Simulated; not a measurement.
# Sn2Ge: one candidate structure

Where does Sn2Ge go from the start given, CaC2 type (I4/mmm, No. 139)?

Program: an electronic-structure code. Level of theory: DFT PBE, scalar-relativistic, plane waves, PAW. These are calculated values, not measurements.

**1. Starting point**

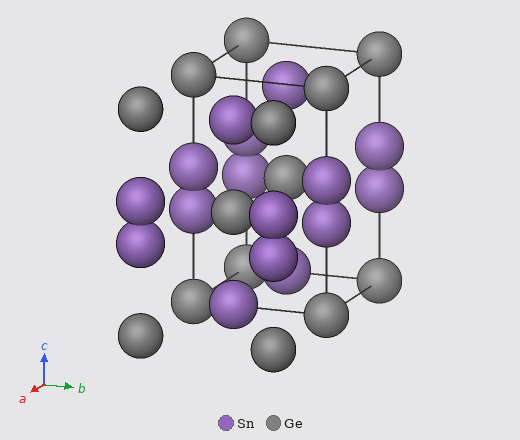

The starting structure, seen slightly off an axis (tin purple, germanium grey). 2×1×1 cells are drawn. Atoms on the faces are drawn again on the opposite ones. The cell drawn here is the conventional one.

Coordinates:

```cif
data_structure
_symmetry_space_group_name_H-M 'P 1'
_symmetry_Int_Tables_number 1
_cell_length_a 4.8317
_cell_length_b 4.8317
_cell_length_c 4.8317
_cell_angle_alpha 124.999
_cell_angle_beta 124.999
_cell_angle_gamma 81.541
_cell_volume 72.86
loop_
_atom_site_label
_atom_site_type_symbol
_atom_site_fract_x
_atom_site_fract_y
_atom_site_fract_z
_atom_site_occupancy
Sn1 Sn 0.59300 0.59300 0.00000 1
Sn2 Sn 0.40700 0.40700 0.00000 1
Ge1 Ge 0.00000 0.00000 0.00000 1
```

**2. Probe: one point at the start**

input.yaml reads:

```yaml
crystal:
  lattice:
    - [-2.231107209, 2.231107209, 3.6592452426]
    - [2.231107209, -2.231107209, 3.6592452426]
    - [2.231107209, 2.231107209, -3.6592452426]
  atoms:
    - { symbol: Sn, position: [0.593, 0.593, 0.0] }
    - { symbol: Sn, position: [0.407, 0.407, 0.0] }
    - { symbol: Ge, position: [0.0, 0.0, 0.0] }
basis:
  ecutwfc: 420
kpoints:
  mp_grid: { grid: [6, 6, 6] }
hamiltonian:
  xc: pbe
scf:
  occupations: { method: gaussian, width: 0.1 }
  lower_state_search: "off"
output:
  forces: true
  stress: true
  eigenvalues: true
```

The run is started by

```bash
$ dft run input.yaml --threads 1 --pin off --max-ram 2560MiB --backend cpu --events-out ev --progress --plain --runs-dir out
```

Log, shortened:

```text
[...]
SCF converged after 9 iterations
Free energy (F): -16278.205590 eV
[...]
E sigma→0 (E₀):  -16278.200189 eV
Entropy (-TS):   -0.010801 eV (-3.600 meV/atom)
Fermi energy:    11.513664 eV
[...]
--- Forces (eV/Å), atoms counted from 1 ---
  atom   1  Sn     0.00000000    -0.00000000   263.89946494
  atom   2  Sn     0.00000000     0.00000000  -263.89946494
  atom   3  Ge     0.00000000     0.00000000     0.00000000
[...]
--- Stress (GPa, compression-positive) ---
        2.929463       0.000000       0.000000
        0.000000       2.929463      -0.000000
       -0.000000      -0.000000     792.309711
  P = ⅓ Tr σ = 266.0562 GPa (2660.562 kbar)
--- Band table (eV; the first three rows and the last of 30) ---
  k-point 0: bands = ["-21.5748", "-21.5748", "-19.9363", "-16.1002", "-16.0953", "-13.6151", "-13.6151", "-13.5765", "-13.5765", "-13.5680", "-13.1974", "-13.1808", "-11.1964", "-10.7306", "-10.7306", "-1.2703", "5.4981", "8.0363", "8.1626", "8.1626", "11.1968", "11.7904", "13.0328", [...]
[...]
```

Run time: 13 s. Hardware: 1 thread of an x86-64 CPU, shared host; peak memory 0.4 GiB.

Read-out: pressure 266.1 GPa, largest force 263.90 eV/Å, gap on this mesh none (metal). Stress or forces are large, so a loose relaxation on a coarse mesh comes first.

[end of part 1 of 3]
